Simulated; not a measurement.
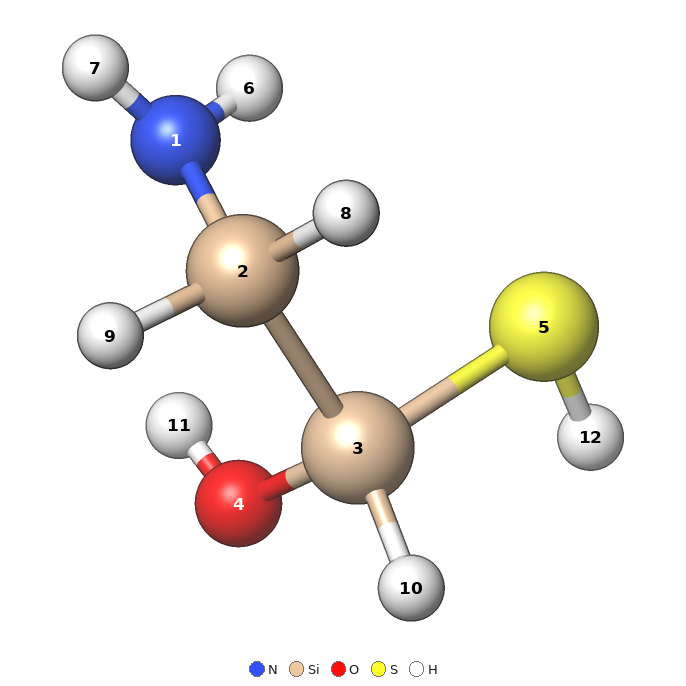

The atoms are numbered. The geometry was computed by an optimisation with PBE0-D4/def2-TZVP. No frequency run is at hand to confirm it as a minimum.

Which atoms are bonded, and how long are the bonds?

| bond | length (Å) | order |
| --- | --- | --- |
| N1–Si2 | 1.732 | single |
| N1–H6 | 1.009 | single |
| N1–H7 | 1.008 | single |
| Si2–Si3 | 2.343 | single |
| Si2–H8 | 1.495 | single |
| Si2–H9 | 1.488 | single |
| Si3–O4 | 1.650 | single |
| Si3–S5 | 2.148 | single |
| Si3–H10 | 1.482 | single |
| O4–H11 | 0.961 | single |
| S5–H12 | 1.345 | single |

Time and hardware: the PBE0-D4/def2-TZVP relaxation behind this (12 atoms in its input) needed 1.8 min of wall time on 4 threads of Arm Neoverse V2. The host was shared, so the time is rough. The program was a development build.
